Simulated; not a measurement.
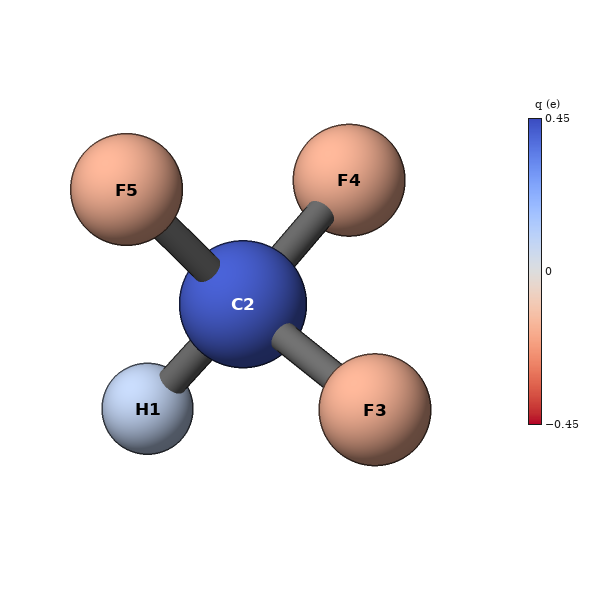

Atoms are coloured by their Mulliken charges. The computed structure is the end point of a PBE0-D4/def2-TZVP optimisation. Properties computed with RKS PBE0-D4/def2-TZVP.

List the Mulliken charges.

| atom | value (e) |
| --- | --- |
| H1 | 0.08 |
| C2 | 0.41 |
| F3 | −0.16 |
| F4 | −0.16 |
| F5 | −0.16 |

Mulliken values depend strongly on the basis set and can even reverse the polarity of a bond.

Time and hardware: the PBE0-D4/def2-TZVP relaxation behind this needed 7 s of wall time on one NVIDIA H100 GPU, with 2 threads (processor not recorded). Shared GPU; development build.
